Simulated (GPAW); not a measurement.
# Deformation density of NiTe₂

NiTe₂ (space group P3̄m1, No. 164), a = 3.901 Å and c = 5.245 Å. The map shows the electron density less that of free, spherical, neutral atoms set at the same places, in a plane through a Te atom and its nearest Ni neighbour. It comes from a density by PBE in GPAW (a 450 eV cutoff and 7 × 7 × 5 k-points). The cell and the atoms were relaxed with PBE first. The run is spin-polarised and started ferromagnetic. Green marks more electrons than in the free atoms, pink fewer; grey discs hide the 0.65 Å about each nucleus in or near the plane.

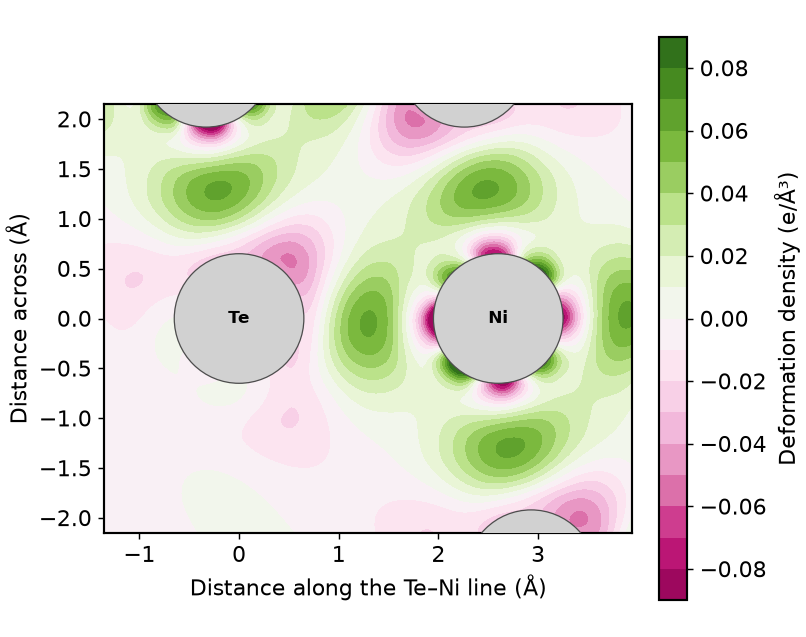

## Questions

1. Does electron density gather or thin out halfway between Te and Ni?
2. What would the map show for atoms that didn't interact?
3. By how much does the density change from one colour step to the next?

## Answers

1. It gathers: the map stands at 0.067 e/Å³ there.
2. Zero everywhere, since the free atoms' density is taken off.
3. By 0.01 e/Å³.

Values given without a source come from calculations.

Run time: 15 s on 4 MPI ranks of Arm Neoverse V1, shared host (GPAW, SCF and density, PBE, spin-polarised, NiTe2, 3 atoms, k-mesh 7×7×5, cutoff 450 eV).
